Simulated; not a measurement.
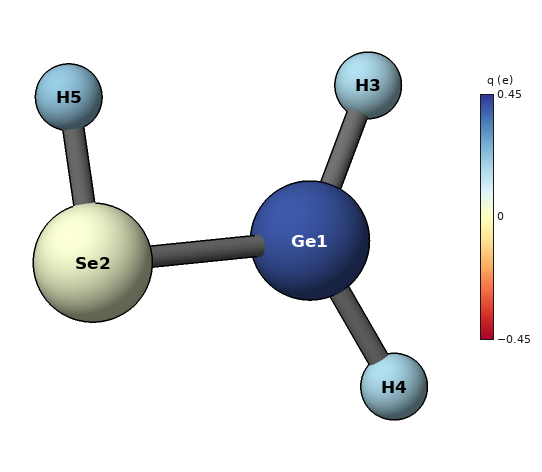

Atoms are coloured by their Mulliken charges. Charge +1, singlet. Computed geometry: PBE0-D4/def2-TZVP optimisation. No frequency run is at hand to confirm it as a minimum. Properties computed with RKS PBE0-D4/def2-TZVP.

> Which atom carries the highest charge (most positive or least negative)?

Ge1 (0.40 e).

> And the lowest?

Se2 (0.03 e).

List the Mulliken charges.

```csv
atom,value (e)
Ge1,0.40
Se2,0.03
H3,0.18
H4,0.18
H5,0.21
```

Mulliken values depend strongly on the basis set and can even reverse the polarity of a bond.

Timing: the PBE0-D4/def2-TZVP relaxation behind this (5 atoms in its input) took 16 s on 2 threads of Arm Neoverse V1. The host was shared with other jobs. The program was a development build.
